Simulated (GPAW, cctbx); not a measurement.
# Structure factors of NaF by PBE, LDA, RPBE and r²SCAN

NaF in the cubic space group Fm3̄m; a = 4.663 Å. The same cell was run with PBE, LDA, RPBE and r²SCAN in GPAW, and the bars show how far three structure factors of the conventional cell lie from those by PBE. The geometry is the one relaxed with PBE. Core electrons are frozen as in free atoms, for r²SCAN as in those by PBE.

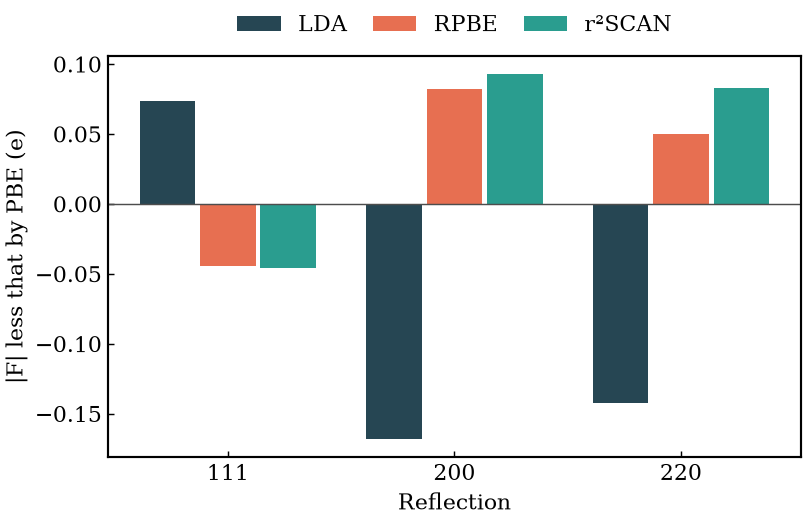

```
functional  F(111) (e)  F(200) (e)  F(220) (e)
       PBE       5.284      59.057      47.357
       LDA       5.358      58.889      47.215
      RPBE       5.240      59.139      47.407
    r²SCAN       5.238      59.150      47.440
```

The largest difference is −0.168 e, by LDA on 200. For comparison, bonding itself changes |F| of 200 by 1.001 e with PBE, so the choice of functional is a small correction to it.

Values given without a source come from calculations.

Wall times of the underlying runs (NaF), on shared hosts:

| program | run | level | atoms | k-mesh | cutoff | hardware | runs | wall time |
| --- | --- | --- | --- | --- | --- | --- | --- | --- |
| GPAW | SCF and density | PBE | 2 | 7×7×7 | 550 eV | 4 MPI ranks of Arm Neoverse V1 | 1 | 4.5 s |
| cctbx | structure factors | – | – | – | – | 1 thread of Arm Neoverse V1 | 3 | 0.27 to 0.39 s each |
| GPAW | SCF and density | LDA | 2 | 7×7×7 | 550 eV | 4 MPI ranks of Arm Neoverse V1 | 1 | 4.5 s |
| GPAW | SCF and density | RPBE | 2 | 7×7×7 | 550 eV | 4 MPI ranks of Arm Neoverse V1 | 1 | 4.8 s |
| GPAW | SCF and density | r2SCAN | 2 | 7×7×7 | 550 eV | 4 MPI ranks of Arm Neoverse V1 | 1 | 7.3 s |

Each time is that of one step. Some steps read the files of earlier runs, which need not all be listed here.
